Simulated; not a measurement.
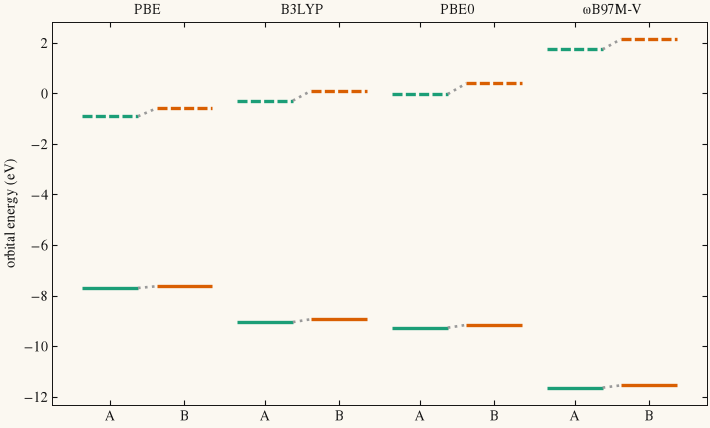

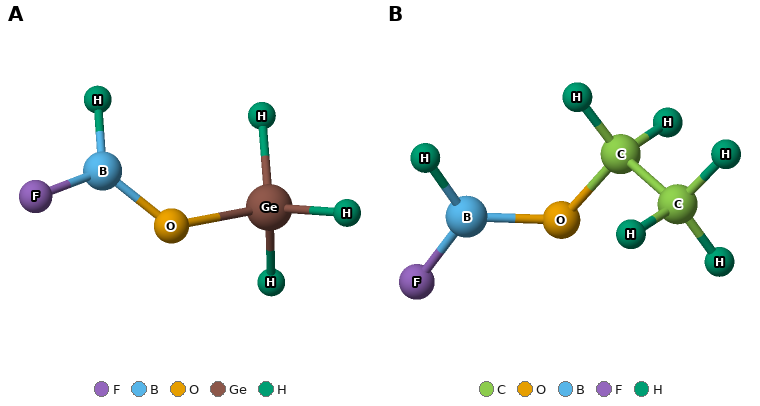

One change: A, BGeH₄OF (SMILES FB[O][GeH3]), becomes B, C₂H₆BFO (SMILES CCOBF). GeH₃ on O is replaced by C₂H₅. HOMO (solid) and LUMO (dashed) computed in def2-TZVPP at PBE0-D4/def2-TZVP geometries, both minima by their frequencies, gas phase. Empty levels above zero depend strongly on the basis.

Question: What does the change do to HOMO and LUMO?

Answer: PBE: the HOMO rises by 0.07 eV, the LUMO rises by 0.32 eV, and the separation goes from 6.79 to 7.04 eV. B3LYP: the HOMO rises by 0.12 eV, the LUMO rises by 0.40 eV, and the separation goes from 8.76 to 9.04 eV. PBE0: the HOMO rises by 0.11 eV, the LUMO rises by 0.42 eV, and the separation goes from 9.24 to 9.55 eV. ωB97M-V: the HOMO rises by 0.09 eV, the LUMO rises by 0.41 eV, and the separation goes from 13.38 to 13.70 eV.

Question: Do the functionals agree on the effect?

Answer: They agree on the direction for both levels; the HOMO shift lies between 0.07 and 0.12 eV and the LUMO shift between 0.32 and 0.42 eV, while the separations themselves differ by up to 6.7 eV between functionals.

Caveats: one conformer of each flexible molecule.
